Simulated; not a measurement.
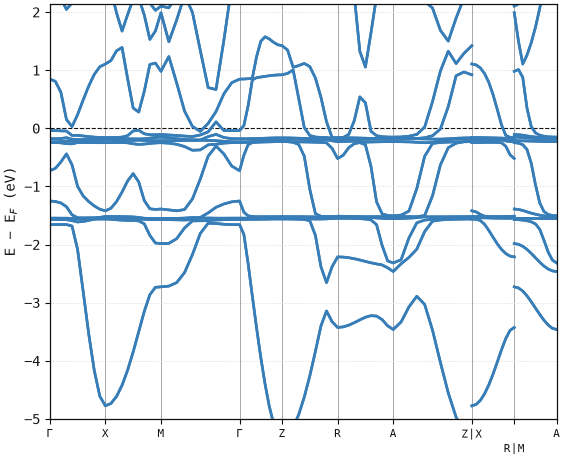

Describe the figure.

Band structure of YbPb, space group P4/mmm (No. 123), 2 atoms in the cell, CuAu type. Level of theory: DFT r2SCAN, spin-orbit coupling, plane waves, PAW, 8×8×6 k mesh, Gaussian smearing of 0.05 eV. Energies are counted from the Fermi level.

A metal: 4 spinor bands cross the Fermi level along this path (the two partners of a degenerate pair count as two). The last band that the electron count would fill rises to 1.00 eV above the Fermi level between Z and R, leaving holes there, and the next band dips to 0.16 eV below it at R, holding electrons: an overlap of 1.16 eV. 4 bands within 1.5 eV of the Fermi level are narrower than 0.3 eV along the path; they lie between −0.2 and −0.1 eV and signal localised states.

Cost: the r2SCAN single point with spin-orbit coupling behind this (2 atoms in its input) took 1.9 min (wall time) on 4 threads of Arm Neoverse V1, with a peak memory of 1.3 GiB. The host was shared, so the time is rough. The program was a development build.
